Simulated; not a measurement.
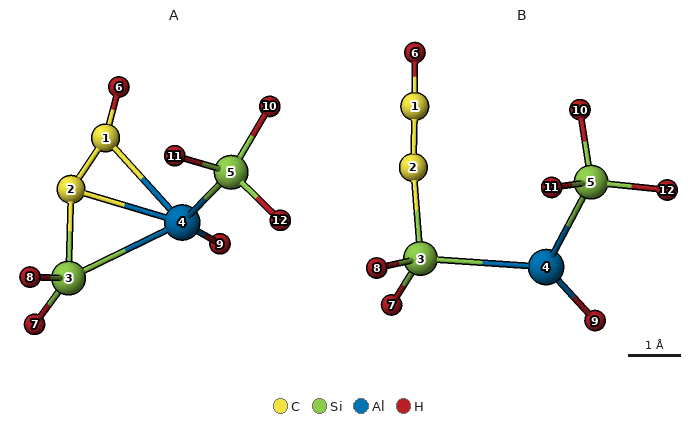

Two geometries of C2H7AlSi2, drawn at one scale. One is the start of a relaxation, the other its converged end. The picture is a ball-and-stick view, seen at a tilt.

All numbers below come from RKS PBE0-D4/def2-TZVP. Set-up: force threshold 0.005 eV/Å; at most 150 steps.

### Which of the two is the end point?

Structure A is the relaxed one. The start comes from PBE-D4/def2-SVP. The atom that moves furthest after the best rigid fit is H9 (1.89 Å). By element the largest moves are H 1.89 Å, Al 1.04 Å, C 0.99 Å, Si 0.48 Å. Among the contacts that change: C1–Al4 4.223 → 2.294 Å, C2–Al4 3.350 → 2.260 Å, Si3–H7 1.507 → 1.483 Å, Al4–H9 1.606 → 1.585 Å. New bonds form: C1–Al4 (4.22 → 2.29 Å). Among the angles between lasting bonds that change: C2–Si3–Al4 101.0° → 61.3°, C1–C2–Si3 174.4° → 148.8°, C2–C1–H6 178.9° → 161.3°. Among other motions, groups turn about Al4–Si5 by about 70°. After 80 accepted moves (83 points after the start) the energy has fallen by 0.325 eV. The largest force component goes from 1.8 to 0.0028 eV/Å. The line search rejected the trial steps at points 26, 32, 39 of the run, counted from 0. The forces were under the threshold at step 13 (counted from 0), but the run went on from there.

The PBE0-D4/def2-TZVP relaxation behind this (12 atoms in its input) took 3.1 min of wall time on 4 threads (processor not recorded). The program was a development build.
